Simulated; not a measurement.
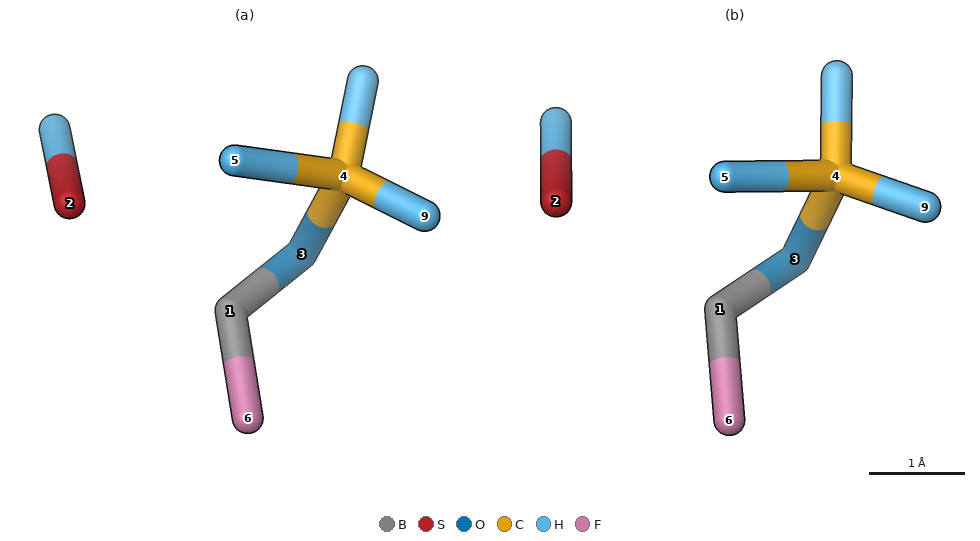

The structure of CH4BFOS before (left) and after (right) a constrained relaxation, at one scale.

A stick model, seen face on.

The reaction that was planned forms S2–H5, B1–C4 and breaks B1–S2, C4–H5 (atoms numbered from 1 in input order).

These are results of an electronic-structure code, RKS PBE0-D4/def2-SVP, not measurements. (held fixed: the distance between atoms 2 (S) and 5 (H), the distance between atoms 1 (B) and 4 (C), the distance between atoms 1 (B) and 2 (S), the distance between atoms 4 (C) and 5 (H), counting from 1; force threshold 0.08 eV/Å; at most 120 steps)

**Summarise the run.**

The largest move after the best rigid fit is that of an H atom, 0.18 Å. By element the largest moves are H 0.18 Å, F 0.09 Å, O 0.07 Å, B 0.06 Å, S 0.04 Å, C 0.02 Å. Among the contacts that change: B–H 1.850 → 1.655 Å, B–O 1.320 → 1.342 Å, H–S 1.330 → 1.351 Å, C–O 1.440 → 1.456 Å. Bond angles that change, for instance: O–C–H 103.5° → 98.9°, H–C–H 115.2° → 119.3°, H–C–H 104.3° → 100.6°. The optimiser took 6 steps.

Timing: the PBE0-D4/def2-SVP run behind this (9 atoms in its input) took 9.6 s of wall time on 4 threads (processor not recorded). The program was a development build.
